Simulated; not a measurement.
# Structure of PbI₂

PbI₂, cubic, space group Fm3̄m (No. 225), with a = 7.791 Å. The picture shows the structure after relaxing cell and atoms with PBEsol.

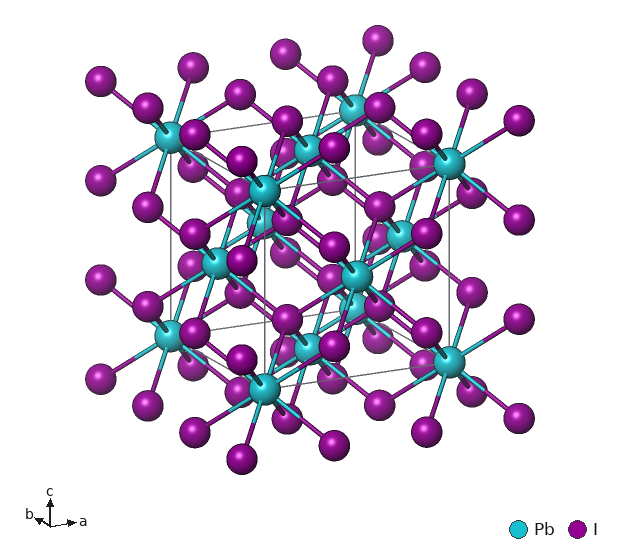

The frame is the conventional cell. Atoms beyond the cell are drawn where they complete the neighbours of those inside.

**How many I atoms surround each Pb, and how are they arranged?** Eight I, at the corners of a regular cube, 3.37 Å away.

**And seen from I: to which atoms is it bound?** To four Pb.

**Which formula do these two numbers give?** Each Pb has 8 bonds to I and each I has 4 to Pb, so there are 8/4 = 2 I for each Pb: PbI₂.

This arrangement was built for the calculation; it isn't taken from a measured crystal.

The run (cell relaxation, PBEsol, PbI2, 3 atoms, k-mesh 6×6×6, cutoff 420 eV) took 5.2 s on 4 threads of Arm Neoverse V1, shared host.
